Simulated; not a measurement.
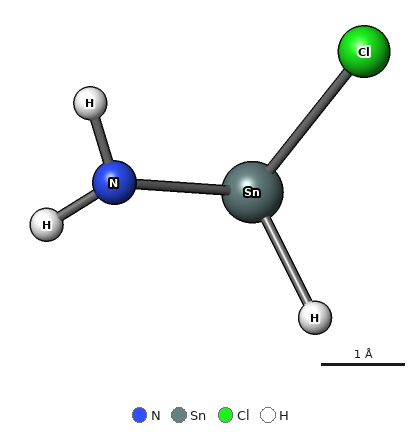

**Figure 1.** The input geometry (ball-and-stick view, seen at a tilt). Sticks mark near contacts. Bond lengths as drawn: Cl–Sn 2.41 Å, H–N 1.03 Å, H–Sn 1.78 Å and N–Sn 2.10 Å.

Geometry relaxation, with input and output: SnNH3Cl

System: SnNH3Cl, multiplicity 2, SMILES [NH2][SnH][Cl].
Method: UKS wB97M-V/def2-SVP.

**Log**
```
The last accepted step is kept in [file] (removed where the run ends without a failure and the disk answers)
Engine: dft, aarch64-unknown-linux-gnu
Functional definition: wB97M-V
  parameter omega = 0.3/bohr
  parameter cx = 0.15
  parameter cx01 = 1.007
  parameter cx10 = 0.259
  parameter css00 = 0.443
  parameter css04 = -1.437
  parameter css10 = -4.535
  parameter css20 = -3.390
  parameter css43 = 4.278
  parameter cos00 = 1.000
  parameter cos10 = 1.358
  parameter cos20 = 2.924
  parameter cos21 = -8.812
  parameter cos60 = -1.390
  parameter cos61 = 9.142
  parameter b = 6.0
  parameter c = 0.01
  gx(w, u) = 1 - cx + cx01*u + cx10*w
  gss(w, u) = css00 + css04*u^4 + css10*w + css20*w^2 + css43*w^4*u^3
  gos(w, u) = cos00 + cos10*w + (cos20 + cos21*u)*w^2 + (cos60 + cos61*u)*w^6
  exchange = spin_sum(e_x_unif_sr(omega)*gx(b97_w, b97_u_x)) + cx*exact_x_sr(omega) + exact_x_lr(omega)
  correlation = spin_sum(e_c_pw_mod_same_spin*gss(b97_w, b97_u_same))
      + integral(e_c_pw_mod_opposite_spin*gos(b97_w_opposite, b97_u_opposite)) + vv10(b, c)
868 factors; integrals over basis functions are off by at most 3.1e-4 eV
244 factors; integrals over basis functions are off by at most 5.7e-7 eV
mean field evaluation 1: about -19880.5762 eV, gradient 3.2e1 eV
mean field evaluation 2: about -19877.2385 eV, gradient 4.2e1 eV
mean field evaluation 4: about -19885.3722 eV, gradient 1.4e0 eV
mean field evaluation 8: about -19885.4082 eV, gradient 6.0e-2 eV
mean field evaluation 16: about -19885.4084 eV, gradient 9.1e-4 eV
mean field -19885.40837489 eV, -730.7752789633 hartree, gradient 4.2e-5 eV, S^2 0.759127; 0 other end points of the search recorded, 0 dependent functions left out
the calculation of the forces begins
reference -19885.40841401 eV, -730.7752804009 hartree; 25, 24 occupied and 48, 49 virtual orbitals, 868 factors
relax step   1: F+E_penalty+E_count = -19885.40837489 eV  Δ(F+E_penalty+E_count) = +0.000e0 eV  max|allowed force component| = 7.792e-1 eV/Å  Δτ_max = 0.0000 Å  (35 SCF iters, accepted)
these checks for a lower state are left out or cut short: starts, cluster_reference, orbital_swaps, neighbouring_geometries, increment
868 factors; integrals over basis functions are off by at most 2.9e-4 eV
244 factors; integrals over basis functions are off by at most 5.6e-7 eV
mean field -19885.44754207 eV, -730.7767183307 hartree, gradient 1.7e-5 eV, S^2 0.756368; 0 other end points of the search recorded, 0 dependent functions left out
the calculation of the forces begins
reference -19885.44758111 eV, -730.7767197653 hartree; 25, 24 occupied and 48, 49 virtual orbitals, 868 factors
relax step   2: F+E_penalty+E_count = -19885.44754207 eV  Δ(F+E_penalty+E_count) = -3.917e-2 eV  max|allowed force component| = 2.898e-1 eV/Å  Δτ_max = 0.0797 Å  (37 SCF iters, accepted)
these checks for a lower state are left out or cut short: starts, cluster_reference, orbital_swaps, neighbouring_geometries, increment
868 factors; integrals over basis functions are off by at most 3.0e-4 eV
244 factors; integrals over basis functions are off by at most 5.6e-7 eV
mean field evaluation 32: about -19885.4556 eV, gradient 6.3e-2 eV
mean field -19885.45564245 eV, -730.7770160141 hartree, gradient 1.4e-5 eV, S^2 0.756849; 0 other end points of the search recorded, 0 dependent functions left out
the calculation of the forces begins
reference -19885.45568151 eV, -730.7770174494 hartree; 25, 24 occupied and 48, 49 virtual orbitals, 868 factors
relax step   3: F+E_penalty+E_count = -19885.45564245 eV  Δ(F+E_penalty+E_count) = -8.100e-3 eV  max|allowed force component| = 1.012e-1 eV/Å  Δτ_max = 0.0293 Å  (37 SCF iters, accepted)
these checks for a lower state are left out or cut short: starts, cluster_reference, orbital_swaps, neighbouring_geometries, increment
868 factors; integrals over basis functions are off by at most 3.0e-4 eV
244 factors; integrals over basis functions are off by at most 5.7e-7 eV
mean field -19885.45636402 eV, -730.7770425315 hartree, gradient 1.9e-5 eV, S^2 0.756911; 0 other end points of the search recorded, 0 dependent functions left out
the calculation of the forces begins
reference -19885.45640308 eV, -730.7770439666 hartree; 25, 24 occupied and 48, 49 virtual orbitals, 868 factors
relax step   4: F+E_penalty+E_count = -19885.45636402 eV  Δ(F+E_penalty+E_count) = -7.216e-4 eV  max|allowed force component| = 4.358e-2 eV/Å  Δτ_max = 0.0091 Å  (31 SCF iters, accepted)
these checks for a lower state are left out or cut short: starts, cluster_reference, orbital_swaps, neighbouring_geometries, increment
868 factors; integrals over basis functions are off by at most 3.0e-4 eV
244 factors; integrals over basis functions are off by at most 5.7e-7 eV
mean field -19885.45656844 eV, -730.7770500435 hartree, gradient 1.1e-5 eV, S^2 0.756882; 0 other end points of the search recorded, 0 dependent functions left out
the calculation of the forces begins
reference -19885.45660749 eV, -730.7770514787 hartree; 25, 24 occupied and 48, 49 virtual orbitals, 868 factors
relax step   5: F+E_penalty+E_count = -19885.45656844 eV  Δ(F+E_penalty+E_count) = -2.044e-4 eV  max|allowed force component| = 1.415e-2 eV/Å  Δτ_max = 0.0065 Å  (32 SCF iters, accepted)
these checks for a lower state are left out or cut short: starts, cluster_reference, orbital_swaps, neighbouring_geometries, increment
868 factors; integrals over basis functions are off by at most 3.0e-4 eV
244 factors; integrals over basis functions are off by at most 5.7e-7 eV
mean field -19885.45659847 eV, -730.7770511473 hartree, gradient 1.7e-5 eV, S^2 0.756878; 0 other end points of the search recorded, 0 dependent functions left out
the calculation of the forces begins
reference -19885.45663752 eV, -730.7770525823 hartree; 25, 24 occupied and 48, 49 virtual orbitals, 868 factors
relax step   6: F+E_penalty+E_count = -19885.45659847 eV  Δ(F+E_penalty+E_count) = -3.004e-5 eV  max|allowed force component| = 2.977e-3 eV/Å  Δτ_max = 0.0047 Å  (29 SCF iters, accepted)
868 factors; integrals over basis functions are off by at most 3.0e-4 eV
244 factors; integrals over basis functions are off by at most 5.7e-7 eV
mean field evaluation 64: about -19885.4565 eV, gradient 4.9e-2 eV
```

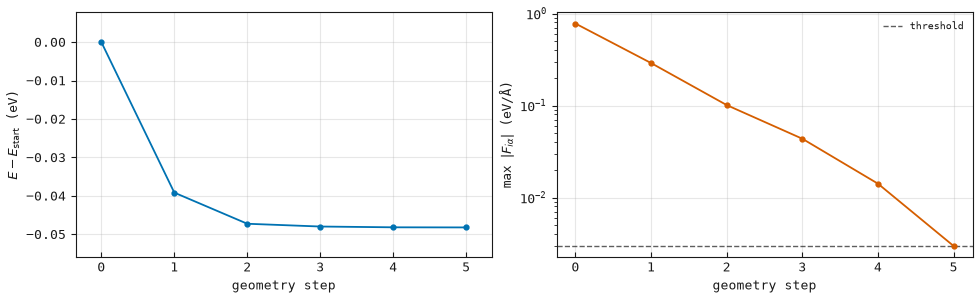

**Figure 2.** Progress of the relaxation, step by step (the first geometry is step 0 here and step 1 in the log).

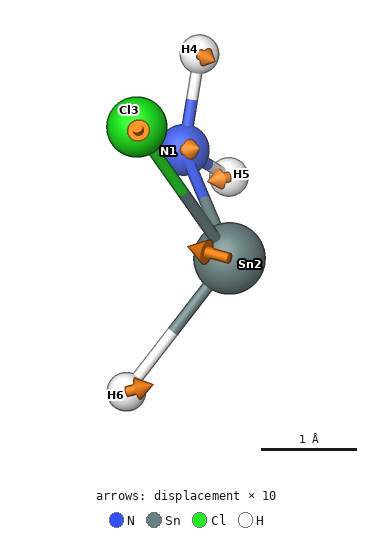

**Figure 3.** The starting structure with the displacements as orange arrows, magnified 10 times (ball-and-stick view, seen at an oblique angle). The two geometries are laid on each other by the best rigid fit. Over 5 geometry steps the energy falls by 0.048 eV. The largest force component goes from 0.78 to 0.003 eV/Å. The atom that moves furthest after the best rigid fit is Sn2 (0.052 Å). Largest moves by element: Sn 0.052 Å, H 0.031 Å, Cl 0.031 Å, N 0.026 Å. Among the contacts that change: N1–Sn2 2.096 → 2.043 Å, Sn2–H6 1.779 → 1.737 Å, Sn2–Cl3 2.407 → 2.370 Å, N1–H4 1.030 → 1.020 Å. Among the angles that change: N1–Sn2–H6 103.4° → 106.5°. (Atoms are counted from 1 in the order of the input.)

```
mean field -19885.45659847 eV, -730.7770511473 hartree, gradient 1.7e-5 eV, S^2 0.756878; 1 other end points of the search recorded, 0 dependent functions left out
the calculation of the forces begins
reference -19885.45663752 eV, -730.7770525823 hartree; 25, 24 occupied and 48, 49 virtual orbitals, 868 factors
Total energy: -19885.45663752 eV, -730.7770525823 hartree
Atom 0 at    -0.551465     0.221893    -0.856287 Å, force    -0.002977     0.000794    -0.001104 eV/Å
Atom 1 at     0.202972    -0.563097     0.872858 Å, force     0.002404     0.001161    -0.001240 eV/Å
Atom 2 at     2.522153    -0.540601     0.383523 Å, force    -0.000687    -0.000509     0.000965 eV/Å
Atom 3 at    -0.116969    -0.138099    -1.705755 Å, force     0.002085    -0.001076     0.001042 eV/Å
Atom 4 at    -1.563352     0.180385    -0.972709 Å, force    -0.000285     0.000648     0.001771 eV/Å
Atom 5 at    -0.042890     0.634299     2.106759 Å, force    -0.000542    -0.001018    -0.001434 eV/Å
Dipole moment:    -0.666527    -0.200242    -0.058744 e Å
```

**Trajectory as extended XYZ (Å, eV, eV/Å), 6 frames, from step=1 to step=6**
```
6
Properties=species:S:1:pos:R:3:forces:R:3 step=1 energy=-19885.40837
N    -0.5608    0.2450   -0.8627    0.0234  -0.4938   0.2209
Sn    0.1990   -0.6102    0.8939    0.1477   0.7792  -0.4414
Cl    2.5514   -0.5486    0.3877   -0.4511  -0.0458   0.1017
H    -0.1169   -0.1197   -1.7180   -0.1717   0.1223   0.3301
H    -1.5807    0.1626   -0.9828    0.3972   0.0205   0.0401
H    -0.0416    0.6657    2.1103    0.0543  -0.3825  -0.2514
6
Properties=species:S:1:pos:R:3:forces:R:3 step=2 energy=-19885.44754
N    -0.5429    0.2473   -0.8676   -0.0984  -0.1164  -0.1771
Sn    0.2039   -0.5351    0.8676   -0.1329  -0.2898  -0.1325
Cl    2.5088   -0.5345    0.3832    0.2026   0.0134  -0.0266
H    -0.1215   -0.1713   -1.7031   -0.0709   0.1160   0.1531
H    -1.5589    0.1794   -0.9701    0.1324   0.0384   0.0039
H    -0.0390    0.6089    2.1183   -0.0328   0.2384   0.1791
6
Properties=species:S:1:pos:R:3:forces:R:3 step=3 energy=-19885.45564
N    -0.5530    0.2392   -0.8597   -0.0177  -0.1012  -0.0993
Sn    0.2024   -0.5578    0.8680   -0.0204  -0.0071  -0.0131
Cl    2.5225   -0.5433    0.3904    0.0145   0.0014  -0.0098
H    -0.1192   -0.1420   -1.7041   -0.0362   0.0630   0.0854
H    -1.5658    0.1682   -0.9744    0.0662   0.0244   0.0188
H    -0.0364    0.6305    2.1081   -0.0063   0.0195   0.0180
6
Properties=species:S:1:pos:R:3:forces:R:3 step=4 energy=-19885.45636
N    -0.5517    0.2303   -0.8582   -0.0182  -0.0436  -0.0263
Sn    0.2017   -0.5613    0.8715    0.0022   0.0177  -0.0113
Cl    2.5220   -0.5423    0.3866   -0.0045  -0.0016  -0.0004
H    -0.1190   -0.1382   -1.7062    0.0068   0.0178   0.0304
H    -1.5637    0.1725   -0.9745    0.0160   0.0156   0.0155
H    -0.0389    0.6338    2.1093   -0.0023  -0.0060  -0.0079
6
Properties=species:S:1:pos:R:3:forces:R:3 step=5 energy=-19885.45657
N    -0.5524    0.2242   -0.8560   -0.0103  -0.0041  -0.0053
Sn    0.2027   -0.5627    0.8723    0.0029   0.0061   0.0048
Cl    2.5225   -0.5425    0.3848   -0.0041   0.0001  -0.0006
H    -0.1172   -0.1354   -1.7052    0.0142  -0.0024  -0.0054
H    -1.5639    0.1759   -0.9740   -0.0025   0.0055   0.0099
H    -0.0413    0.6352    2.1065   -0.0002  -0.0052  -0.0034
6
Properties=species:S:1:pos:R:3:forces:R:3 step=6 energy=-19885.45660
N    -0.5515    0.2219   -0.8563   -0.0030   0.0008  -0.0011
Sn    0.2030   -0.5631    0.8729    0.0024   0.0012  -0.0012
Cl    2.5222   -0.5406    0.3835   -0.0007  -0.0005   0.0010
H    -0.1170   -0.1381   -1.7058    0.0021  -0.0011   0.0010
H    -1.5634    0.1804   -0.9727   -0.0003   0.0006   0.0018
H    -0.0429    0.6343    2.1068   -0.0005  -0.0010  -0.0014
```

This output came from the following input.

**The input**
```yaml
crystal:
  periodic: [false, false, false]
  atoms:
    - { symbol: "N", position_ang: [-0.560803, 0.244951, -0.862745] }
    - { symbol: Sn, position_ang: [0.199019, -0.610225, 0.893935] }
    - { symbol: Cl, position_ang: [2.551425, -0.548592, 0.387728] }
    - { symbol: H, position_ang: [-0.11689, -0.119689, -1.71804] }
    - { symbol: H, position_ang: [-1.580748, 0.16262, -0.982823] }
    - { symbol: H, position_ang: [-0.041554, 0.665715, 2.110334] }
magnetization:
  spin_polarized: true
  initial_magnetization: 1
basis:
  gaussian: { orbitals: def2-SVP }
hamiltonian:
  xc: { name: wB97M-V }
output:
  forces: true
relax:
  f_tol: 0.003
  max_steps: 120
```

Launched with:
```bash
dft run input.yaml --threads 1 --pin off --max-ram 2560MiB --backend cpu --events-out ev --progress --plain --runs-dir out
```

**Key numbers**

| quantity | value |
| --- | --- |
| outcome | converged |
| total energy | −19885.4566 eV |
| mean-field energy | −19885.4566 eV |
| ⟨S²⟩ | 0.757 |
| largest force (length of the vector) at the end | 0.003 eV/Å |
| hardware | 1 thread of Arm Neoverse V2, 112 GiB of memory available, shared host |
| wall time | 1.9 min |
| peak memory | 0.36 GiB |
